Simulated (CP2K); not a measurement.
# B2NH5 (SMILES BNB): PM3

What is the vertical singlet–triplet gap of B2NH5 at PM3? 

The results are computed with CP2K 2026.2.

3 further runs of the same task are left out: 3 set aside as unsound or not needed. Runs told in other sessions of the task aren't counted.

**1. Starting point**

The species is B2NH5 (8 atoms), meant as a singlet with charge 0. SMILES: `BNB`. The shape is that of a PBE0-D4/def2-TZVP optimisation.

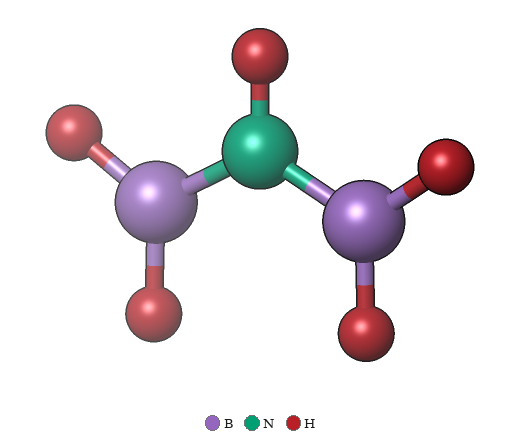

Viewed from a chosen angle; boron purple, nitrogen teal, hydrogen red.

**2. A single-point energy at PM3**

Input file molecule.xyz:

```xyz
8

B     -0.828200     0.654900    -0.693300
N      0.260000     0.377700     0.170800
B      0.695200    -0.910900     0.567700
H     -1.449400    -0.261400    -1.140100
H     -1.097800     1.791200    -0.954100
H      0.771000     1.169500     0.536500
H      1.631600    -1.014200     1.305600
H      0.109700    -1.864100     0.150900
```

Input file gas.inp:

```
&GLOBAL
  PROJECT gas
  RUN_TYPE ENERGY
  PRINT_LEVEL MEDIUM
&END GLOBAL

&FORCE_EVAL
  METHOD QUICKSTEP
  &DFT
    &QS
      METHOD PM3
      EPS_DEFAULT 1.0E-10
      &SE
        &COULOMB
          CUTOFF [angstrom] 50
          RC_RANGE [angstrom] 0
        &END COULOMB
        &EXCHANGE
          CUTOFF [angstrom] 50
          RC_RANGE [angstrom] 0
        &END EXCHANGE
      &END SE
    &END QS
    &POISSON
      PERIODIC NONE
      POISSON_SOLVER ANALYTIC
    &END POISSON
    &SCF
      SCF_GUESS ATOMIC
      EPS_SCF 1.0E-06
      MAX_SCF 150
      ADDED_MOS 2
      &DIAGONALIZATION
        ALGORITHM STANDARD
      &END DIAGONALIZATION
      &MIXING
        METHOD DIRECT_P_MIXING
        ALPHA 0.4
      &END MIXING
    &END SCF
    &PRINT
      &MOMENTS
        PERIODIC F
        REFERENCE COM
        MAX_MOMENT 1
      &END MOMENTS
      &MO ON
        ENERGIES T
        OCCUPATION_NUMBERS T
        NDIGITS 6
        &EACH
          QS_SCF 0
        &END EACH
        ADD_LAST NUMERIC
      &END MO
      &HIRSHFELD OFF
      &END HIRSHFELD
    &END PRINT
  &END DFT
  &SUBSYS
    &CELL
      ABC 13.1 13.7 12.4
      PERIODIC NONE
    &END CELL
    &TOPOLOGY
      COORD_FILE_NAME molecule.xyz
      COORD_FILE_FORMAT XYZ
      &CENTER_COORDINATES
      &END CENTER_COORDINATES
    &END TOPOLOGY
  &END SUBSYS
&END FORCE_EVAL
```

The run is started by

```console
$ OMP_NUM_THREADS=1 cp2k.psmp gas.inp > gas.out
```

What it wrote:

```text
CP2K| version string:                                       CP2K version 2026.2
[...]
 GLOBAL| Method name                                                        CP2K
[...]
 GLOBAL| Run type                                                         ENERGY
[...]
                             - Atoms:                                          8
[...]
                             - Spherical basis functions:                     17
[...]
 Number of electrons:                                                         16
[...]
     1 P_Mix/Diag. 0.40E+00    0.0     0.69723313        -8.9967353232 -9.00E+00
[...]
    16 DIIS/Diag.  0.36E-06    0.0     0.00000053       -13.0675992104 -8.61E-12
  *** SCF run converged in    16 steps ***
  Core-core repulsion energy [eV]:                            678.78836912803865
  Core Hamiltonian energy [eV]:                              -524.62137586503252
  Two-electron integral energy [eV]:                        -1019.50890292164161
  Electronic energy [eV]:                                   -1034.37582732585338
  Total energy [eV]:                                         -355.58745819781467
  Atomic reference energy [eV]:                               355.16598874929105
  Heat of formation [kcal/mol]:                                -9.71931714742281
[...]
 SE_DIPOLE| Moment [Debye]         -0.46177586      -0.71663931      -0.33071289
 SE_DIPOLE| Derivative [a.u.]       0.00000000       0.00000000       0.00000000
 ENERGY| Total FORCE_EVAL ( QS ) energy [hartree]            -13.067599210399571
[...]
```

It took 1.1 s on 1 thread of Intel Xeon Platinum 8259CL at 2.50GHz (Skylake/Cascade Lake), shared host; peak memory 0.22 GiB.

**3. The triplet, same level**

molecule.xyz is that of step 2.

Input file mol.inp:

```
&GLOBAL
  PROJECT mol
  RUN_TYPE ENERGY
  PRINT_LEVEL MEDIUM
&END GLOBAL

&FORCE_EVAL
  METHOD Quickstep
  &DFT
    MULTIPLICITY 3
    UKS T
    &QS
      METHOD PM3
      EPS_DEFAULT 1.0E-10
      &SE
        &COULOMB
          CUTOFF [angstrom] 50
          RC_RANGE [angstrom] 0
        &END COULOMB
        &EXCHANGE
          CUTOFF [angstrom] 50
          RC_RANGE [angstrom] 0
        &END EXCHANGE
      &END SE
    &END QS
    &POISSON
      PERIODIC NONE
      POISSON_SOLVER ANALYTIC
    &END POISSON
    &SCF
      SCF_GUESS ATOMIC
      EPS_SCF 1.0E-06
      MAX_SCF 150
      ADDED_MOS 2
      &DIAGONALIZATION
        ALGORITHM STANDARD
      &END DIAGONALIZATION
      &MIXING
        METHOD DIRECT_P_MIXING
        ALPHA 0.4
      &END MIXING
    &END SCF
    &PRINT
      &MOMENTS
        PERIODIC F
        REFERENCE COM
        MAX_MOMENT 1
      &END MOMENTS
      &MO ON
        ENERGIES T
        OCCUPATION_NUMBERS T
        NDIGITS 6
        &EACH
          QS_SCF 0
        &END EACH
        ADD_LAST NUMERIC
      &END MO
      &HIRSHFELD OFF
      &END HIRSHFELD
    &END PRINT
  &END DFT
  &SUBSYS
    &CELL
      ABC 13.1 13.7 12.4
      PERIODIC NONE
    &END CELL
    &TOPOLOGY
      COORD_FILE_NAME molecule.xyz
      COORD_FILE_FORMAT XYZ
      &CENTER_COORDINATES
      &END CENTER_COORDINATES
    &END TOPOLOGY
  &END SUBSYS
&END FORCE_EVAL
```

The run is started by

```console
$ OMP_NUM_THREADS=1 cp2k.psmp mol.inp > mol.out
```

What it wrote:

```text
CP2K| version string:                                       CP2K version 2026.2
[...]
 GLOBAL| Method name                                                        CP2K
[...]
 GLOBAL| Run type                                                         ENERGY
[...]
                             - Atoms:                                          8
[...]
                             - Spherical basis functions:                     17
[...]
 Number of electrons:                                                          9
[...]
     1 P_Mix/Diag. 0.40E+00    0.0     0.34861673        -8.9967353232 -9.00E+00
[...]
    38 DIIS/Diag.  0.37E-06    0.0     0.00000061       -12.8885132757 -1.49E-11
  *** SCF run converged in    38 steps ***
  Core-core repulsion energy [eV]:                            678.78836912803865
  Core Hamiltonian energy [eV]:                              -519.40302921255750
  Two-electron integral energy [eV]:                        -1020.19924399997990
  Electronic energy [eV]:                                   -1029.50265121254756
  Total energy [eV]:                                         -350.71428208450885
  Atomic reference energy [eV]:                               355.16598874929105
  Heat of formation [kcal/mol]:                               102.65880261043195
[...]
 SE_DIPOLE| Moment [Debye]         -0.13796037      -0.21278585      -0.09881112
 SE_DIPOLE| Derivative [a.u.]       0.00000000       0.00000000       0.00000000
 ENERGY| Total FORCE_EVAL ( QS ) energy [hartree]            -12.888513275667453
[...]
```

It took 1.1 s on 1 thread of Intel Xeon Platinum 8259CL at 2.50GHz (Skylake/Cascade Lake), shared host; peak memory 0.22 GiB.

**4. Outcome**

Level: PM3.

| quantity | value |
| --- | --- |
| singlet: total energy | -13.06760 Eh |
| singlet: dipole moment | 0.91 D |
| singlet: HOMO energy | -10.59 eV |
| singlet: LUMO energy | 0.28 eV |
| singlet: HOMO–LUMO gap | 10.87 eV |
| singlet: heat of formation | -9.7 kcal/mol |
| triplet: total energy | -12.88851 Eh |
| triplet: dipole moment | 0.27 D |
| triplet: HOMO energy (highest over α and β) | -6.62 eV |
| triplet: LUMO energy (lowest over α and β) | -4.79 eV |
| triplet: heat of formation | 102.7 kcal/mol |
| vertical energy of the triplet above the singlet | 4.873 eV |

In words: At this shape the triplet lies 4.87 eV (470 kJ/mol) above the singlet.
